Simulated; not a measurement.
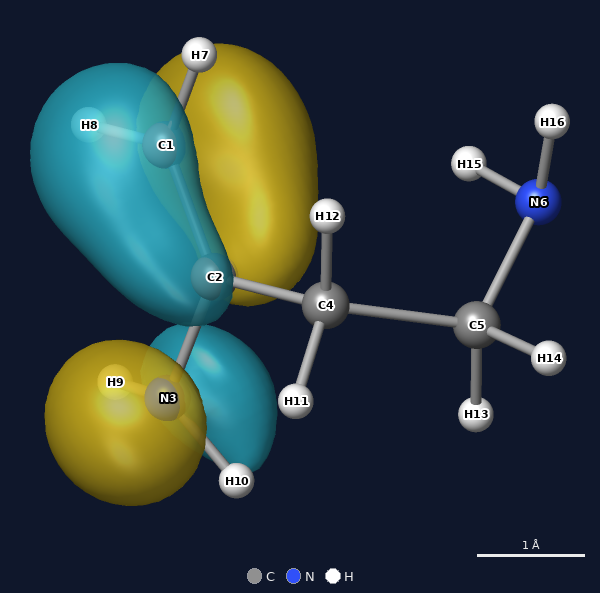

Figure 1: C4H10N2 (SMILES C=C(N)CCN). The HOMO at ±0.15 Å⁻³ᐟ² (yellow and cyan are the two phases), seen at a tilt.

Method: RKS B3LYP/def2-SVP.

```xyz
16

C    -1.8612   -0.5382   -0.2634
C    -0.5464   -0.8472   -0.2714
N     0.0655   -1.5761   -1.2865
C     0.3885   -0.4209    0.8372
C     1.2311    0.8281    0.4736
N     0.4926    2.0614    0.2586
H    -2.3086   -0.0427    0.5988
H    -2.5237   -0.8177   -1.0876
H    -0.4487   -1.6583   -2.1572
H     1.0551   -1.4088   -1.4325
H     1.0660   -1.2588    1.0831
H    -0.1971   -0.2031    1.7444
H     1.8241    0.6157   -0.4359
H     1.9703    0.9974    1.2753
H    -0.2589    1.9010   -0.4153
H     0.0287    2.3456    1.1231
```

Q: What is the character of this orbital?

A: It lies mainly on C1 (about 40 %), N3 (about 30 %) and C2 (about 15 %). Its energy is −5.57 eV.

The B3LYP/def2-SVP relaxation behind this (16 atoms in its input) took 63 s of wall time on 2 threads of Intel Xeon Platinum 8488C (Sapphire Rapids), with a peak memory of 0.38 GiB. The host was shared, and the program was a development build.
